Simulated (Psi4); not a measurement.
**AlCl2: frequency calculation**

AlCl2, multiplicity 2, computed with BP86/6-31G*, UKS, dispersion D3(BJ) (Psi4 1.11).

The geometry was optimised with BP86/6-31G* (4 decimals).

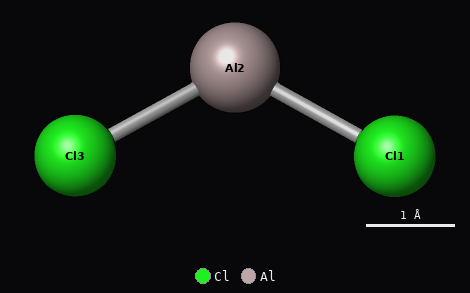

The input geometry (ball-and-stick view, seen at a tilt; atoms are numbered from 1 in the order of the input). Sticks mark near contacts. Bond lengths as drawn: Al–Cl 2.13 Å.

**Input (run_ase.py)**
```python
import numpy as np
from ase.calculators.psi4 import Psi4
from ase.io import read
from ase.vibrations import Vibrations

atoms = read('alcl2.sdf')
calc = Psi4(atoms=atoms, method='bp86-d3bj', basis='6-31G*', memory='1600MB', num_threads=1, charge=0, multiplicity=2, label='psi4-calc', reference='uks')
atoms.calc = calc

vib = Vibrations(atoms, delta=0.02)
vib.run()
vib.summary()
```

**File alcl2.sdf**
```

     RDKit          3D

  3  2  0  0  0  0  0  0  0  0999 V2000
    1.3931    0.8787    0.8497 Cl  0  0  0  0  0  0  0  0  0  0  0  0
   -0.4412    0.5321   -0.1809 Al  0  0  0  0  0  2  0  0  0  0  0  0
   -0.9649   -1.4730   -0.6829 Cl  0  0  0  0  0  0  0  0  0  0  0  0
  2  1  1  0
  3  2  1  0
M  RAD  1   2   2
M  END
$$$$
```

Hardware: 1 thread of Intel Xeon @ 2.50GHz (Skylake/Cascade Lake), 192 GiB of memory available, shared host.

Run as:
```bash
python run_ase.py
```

**Log**
```
gradient() will perform analytic gradient computation.

   => Loading Basis Set <=

    Name: 6-31G*
    Role: ORBITAL
    Keyword: BASIS

   => BP86-D3(BJ): Empirical Dispersion <=

        s6 =       1.000000
        s8 =       3.282200
        a1 =       0.394600
        a2 =       4.851600

         ---------------------------------------------------------
                                   SCF
                              UKS Reference
                        1 Threads,   1525 MiB Core
         ---------------------------------------------------------

  ==> Geometry <==

    Molecular point group: c1
    Full point group: C1

    Geometry (in Angstrom), charge = 0, multiplicity = 2:

       Center              X                  Y                   Z               Mass
    ------------   -----------------  -----------------  -----------------  -----------------
         CL           1.361430253150     0.944993464940     0.832662915366    34.968852682000
         AL          -0.472869746850     0.598393464940    -0.197937084634    26.981538530000
         CL          -0.996569746850    -1.406706535060    -0.679937084634    34.968852682000

  Running in c1 symmetry.

  Rotational constants: A =      0.72617  B =      0.07207  C =      0.06556 [cm^-1]
  Rotational constants: A =  21770.15034  B =   2160.50033  C =   1965.44664 [MHz]
  Nuclear repulsion =  151.621129598278799

  Charge       = 0
  Multiplicity = 2
  Electrons    = 47
  Nalpha       = 24
  Nbeta        = 23

  ==> Algorithm <==

  SCF Algorithm Type is DF.
  DIIS enabled.
  MOM disabled.
  Fractional occupation disabled.
  Guess Type is SAD.
  Energy threshold   = 1.00e-08
  Density threshold  = 1.00e-08
  Integral threshold = 1.00e-12

  ==> Primary Basis <==

  Basis Set: 6-31G*
    Blend: 6-31G*
    Number of shells: 24
    Number of basis functions: 57
    Number of Cartesian functions: 57
    Spherical Harmonics?: false
    Max angular momentum: 2

  ==> DFT Potential <==

   => LibXC <=

    Version 7.1.2

   => Composite Functional: BP86-D3BJ2B <=

    BP86 GGA Exchange-Correlation Functional

    Deriv               =              1
    GGA                 =           TRUE
    Meta                =          FALSE

    Exchange Hybrid     =          FALSE
    MP2 Hybrid          =          FALSE

   => Exchange Functionals <=

    1.0000     XC_GGA_X_B88

   => Correlation Functionals <=

    1.0000     XC_GGA_C_P86

   => LibXC Density Thresholds  <==

    XC_GGA_C_P86:  1.00E-15
    XC_GGA_X_B88:  1.00E-15

   => Molecular Quadrature <=

    Radial Scheme          =       TREUTLER
    Pruning Scheme         =           NONE
    Nuclear Scheme         =       TREUTLER

    Blocking Scheme        =         OCTREE
    BS radius alpha        =              1
    Pruning alpha          =              1
    Radial Points          =             75
    Spherical Points       =            302
    Total Points           =          64256
    Total Blocks           =            574
    Max Points             =            256
    Max Functions          =             55
    Weights Tolerance      =       1.00E-15

   => Loading Basis Set <=

    Name: (6-31G* AUX)
    Role: JKFIT
    Keyword: DF_BASIS_SCF

  ==> Integral Setup <==

  DFHelper Memory: AOs need 0.011 GiB; user supplied 1.038 GiB.
  SCF_SUBTYPE=INCORE selected. In-core MEM_DF algorithm will be used.
  Using in-core AOs.

  ==> MemDFJK: Density-Fitted J/K Matrices <==

    J tasked:                   Yes
    K tasked:                    No
    wK tasked:                   No
    Memory [MiB]:              1062
    Algorithm:                 Core
    Schwarz Cutoff:           1E-12
    Mask sparsity (%):       2.8932
    Fitting Condition:        1E-10

   => Auxiliary Basis Set <=

  Basis Set: (6-31G* AUX)
    Blend: CC-PVDZ-JKFIT
    Number of shells: 108
    Number of basis functions: 390
    Number of Cartesian functions: 390
    Spherical Harmonics?: false
    Max angular momentum: 3

  Cached 100.0% of DFT collocation blocks in 0.080 [GiB].

  Minimum eigenvalue in the overlap matrix is 1.0401765863E-02.
  Reciprocal condition number of the overlap matrix is 2.0825888290E-03.
    Using symmetric orthogonalization.

  ==> Pre-Iterations <==

  SCF Guess: Superposition of Atomic Densities via on-the-fly atomic UHF (no occupation information).

   -------------------------
    Irrep   Nso     Nmo
   -------------------------
     A         57      57
   -------------------------
    Total      57      57
   -------------------------

  ==> Iterations <==

                           Total Energy        Delta E     RMS |[F,P]|

   @DF-UKS iter SAD: -1162.77692132111656   -1.16278e+03   0.00000e+00
   @DF-UKS iter   1: -1162.90736169874867   -1.30440e-01   6.36294e-03 DIIS/ADIIS
   @DF-UKS iter   2: -1162.84203138699741    6.53303e-02   8.50148e-03 DIIS/ADIIS
   @DF-UKS iter   3: -1162.98079620777980   -1.38765e-01   1.67628e-03 DIIS/ADIIS
   @DF-UKS iter   4: -1162.98746675905409   -6.67055e-03   2.07650e-04 DIIS/ADIIS
   @DF-UKS iter   5: -1162.98754234349713   -7.55844e-05   4.52871e-05 DIIS
   @DF-UKS iter   6: -1162.98754788485894   -5.54136e-06   9.61832e-06 DIIS
   @DF-UKS iter   7: -1162.98754803968177   -1.54823e-07   3.98508e-06 DIIS
   @DF-UKS iter   8: -1162.98754806324609   -2.35643e-08   2.52198e-06 DIIS
   @DF-UKS iter   9: -1162.98754807765954   -1.44134e-08   1.94136e-07 DIIS
   @DF-UKS iter  10: -1162.98754807777186   -1.12323e-10   3.24752e-08 DIIS
   @DF-UKS iter  11: -1162.98754807777573   -3.86535e-12   2.99523e-09 DIIS
  Energy and wave function converged.

  ==> Post-Iterations <==

   Electrons on quadrature grid:
      Nalpha   =   23.9999984740 ; deviation = -1.526e-06
      Nbeta    =   22.9999986704 ; deviation = -1.330e-06
      Ntotal   =   46.9999971444 ; deviation = -2.856e-06

   @Spin Contamination Metric:   1.937255449E-03
   @S^2 Expected:                7.500000000E-01
   @S^2 Observed:                7.519372554E-01
   @S   Expected:                5.000000000E-01
   @S   Observed:                5.000000000E-01

    Orbital Energies [Eh]
    ---------------------

    Alpha Occupied:

       1A   -100.744338     2A   -100.743888     3A    -55.519603
       4A     -9.192302     5A     -9.191778     6A     -7.013692
       7A     -7.013190     8A     -7.008463     9A     -7.007939
      10A     -7.007749    11A     -7.007226    12A     -4.015830
      13A     -2.621534    14A     -2.618482    15A     -2.617228
      16A     -0.757190    17A     -0.747925    18A     -0.409009
      19A     -0.354814    20A     -0.316033    21A     -0.315338
      22A     -0.300283    23A     -0.293154    24A     -0.216556

    Alpha Virtual:

      25A     -0.104092    26A     -0.017772    27A     -0.007999
      28A      0.076071    29A      0.135488    30A      0.138344
      31A      0.155495    32A      0.313098    33A      0.314275
      34A      0.330990    35A      0.340271    36A      0.345180
      37A      0.426485    38A      0.432750    39A      0.445024
      40A      0.470044    41A      0.513228    42A      0.513715
      43A      0.550611    44A      0.583444    45A      0.794276
      46A      0.794961    47A      0.795329    48A      0.799179
      49A      0.822026    50A      0.852427    51A      0.880789
      52A      0.922539    53A      1.110699    54A      1.191680
      55A      1.987701    56A      4.137595    57A      4.153042

    Beta Occupied:

       1A   -100.743593     2A   -100.743140     3A    -55.517488
       4A     -9.191574     5A     -9.191047     6A     -7.011811
       7A     -7.011300     8A     -7.008085     9A     -7.007560
      10A     -7.007098    11A     -7.006575    12A     -4.012628
      13A     -2.618280    14A     -2.614609    15A     -2.613466
      16A     -0.753122    17A     -0.743934    18A     -0.399345
      19A     -0.348572    20A     -0.312771    21A     -0.311156
      22A     -0.299048    23A     -0.291058

    Beta Virtual:

      24A     -0.160892    25A     -0.073354    26A     -0.003014
      27A      0.012779    28A      0.090413    29A      0.148752
      30A      0.156053    31A      0.168098    32A      0.322471
      33A      0.326451    34A      0.346198    35A      0.379108
      36A      0.389290    37A      0.437152    38A      0.437456
      39A      0.450429    40A      0.479378    41A      0.518538
      42A      0.531489    43A      0.558346    44A      0.595741
      45A      0.795553    46A      0.796352    47A      0.797446
      48A      0.801339    49A      0.832829    50A      0.858461
      51A      0.890169    52A      0.931309    53A      1.120702
      54A      1.199186    55A      2.008014    56A      4.140128
      57A      4.155529

    Final Occupation by Irrep:
              A
    DOCC [    23 ]
    SOCC [     1 ]
    NA   [    24 ]
    NB   [    23 ]

  @DF-UKS Final Energy: -1162.98754807777573

   => Energetics <=

    Nuclear Repulsion Energy =            151.6211295982787988
    One-Electron Energy =               -1910.0213013110519569
    Two-Electron Energy =                 670.6690919484294682
    DFT Exchange-Correlation Energy =     -75.2506478144247382
    Empirical Dispersion Energy =          -0.0058204990073123
    VV10 Nonlocal Energy =                  0.0000000000000000
    Total Energy =                      -1162.9875480777757275

  UHF NO Occupations:
  HONO-2 :   22  A 1.9996446
  HONO-1 :   23  A 1.9995123
  HONO-0 :   24  A 1.0000000
  LUNO+0 :   25  A 0.0004877
  LUNO+1 :   26  A 0.0003554
  LUNO+2 :   27  A 0.0000854
  LUNO+3 :   28  A 0.0000127

Computation Completed

Properties will be evaluated at   0.000000,   0.000000,   0.000000 [a0]

Properties computed using the SCF density matrix

 Multipole Moments:

 ------------------------------------------------------------------------------------
     Multipole            Electronic (a.u.)      Nuclear  (a.u.)        Total (a.u.)
 ------------------------------------------------------------------------------------

 L = 1.  Multiply by 2.5417464519 to convert [e a0] to [Debye]
 Dipole X            :         -0.5122904            0.1045432           -0.4077472
 Dipole Y            :          0.6376038           -0.1322943            0.5053095
 Dipole Z            :         -0.2154895            0.0437604           -0.1717291
 Magnitude           :                                                    0.6716296

 ------------------------------------------------------------------------------------

	total time  =          2 seconds =       0.03 minutes

         ------------------------------------------------------------
                                   SCF GRAD
         ------------------------------------------------------------

  ==> Geometry <==

    Molecular point group: c1
    Full point group: C1

    Geometry (in Angstrom), charge = 0, multiplicity = 2:

       Center              X                  Y                   Z               Mass
    ------------   -----------------  -----------------  -----------------  -----------------
         CL           1.361430253150     0.944993464940     0.832662915366    34.968852682000
         AL          -0.472869746850     0.598393464940    -0.197937084634    26.981538530000
         CL          -0.996569746850    -1.406706535060    -0.679937084634    34.968852682000

  Nuclear repulsion =  151.621129598278799

  ==> Basis Set <==

  Basis Set: 6-31G*
    Blend: 6-31G*
    Number of shells: 24
    Number of basis functions: 57
    Number of Cartesian functions: 57
    Spherical Harmonics?: false
    Max angular momentum: 2

  ==> DFJKGrad: Density-Fitted SCF Gradients <==

    Gradient:                    1
    J tasked:                  Yes
    K tasked:                   No
    wK tasked:                  No
    Integrals threads:           1
    Memory [MiB]:             1144
    Schwarz Cutoff:          1E-12
    Fitting Condition:       1E-10

   => Auxiliary Basis Set <=

  Basis Set: (6-31G* AUX)
    Blend: CC-PVDZ-JKFIT
    Number of shells: 108
    Number of basis functions: 390
    Number of Cartesian functions: 390
    Spherical Harmonics?: false
    Max angular momentum: 3

  ==> DFT Potential <==

   => LibXC <=

    Version 7.1.2

   => Composite Functional: BP86-D3BJ2B <=

    BP86 GGA Exchange-Correlation Functional

    Deriv               =              1
    GGA                 =           TRUE
    Meta                =          FALSE

    Exchange Hybrid     =          FALSE
    MP2 Hybrid          =          FALSE

   => Exchange Functionals <=

    1.0000     XC_GGA_X_B88

   => Correlation Functionals <=

    1.0000     XC_GGA_C_P86

   => LibXC Density Thresholds  <==

    XC_GGA_C_P86:  1.00E-15
    XC_GGA_X_B88:  1.00E-15

   => Molecular Quadrature <=

    Radial Scheme          =       TREUTLER
    Pruning Scheme         =           NONE
    Nuclear Scheme         =       TREUTLER

    Blocking Scheme        =         OCTREE
    BS radius alpha        =              1
    Pruning alpha          =              1
    Radial Points          =             75
    Spherical Points       =            302
    Total Points           =          64256
    Total Blocks           =            574
    Max Points             =            256
    Max Functions          =             55
    Weights Tolerance      =       1.00E-15

  -Total Gradient:
     Atom            X                  Y                   Z
    ------   -----------------  -----------------  -----------------
       1       -0.000021689227     0.000045579229    -0.000007292466
       2       -0.000442831486    -0.000965682807    -0.000335685033
       3        0.000256910849     0.001162837280     0.000254106028

	total time  =          1 seconds =       0.02 minutes
```

**Standard output**
```
---------------------
  #    meV     cm^-1
---------------------
  0    1.0i      8.0i
  1    0.5i      3.7i
  2    0.2i      1.7i
  3    0.4       3.5
  4    0.7       5.3
  5    0.8       6.6
  6   16.8     135.2
  7   54.1     436.1
  8   67.7     545.8
---------------------
Zero-point energy: 0.070 eV
```

**Results in brief**

- outcome: converged
- total energy: −1162.987556 hartree
- dispersion energy: −0.005813 hartree
- basis functions: 57
- ⟨S²⟩: 0.752
- dipole moment: 1.71 D
- wall time: 68 s
- peak memory: 0.5 GiB
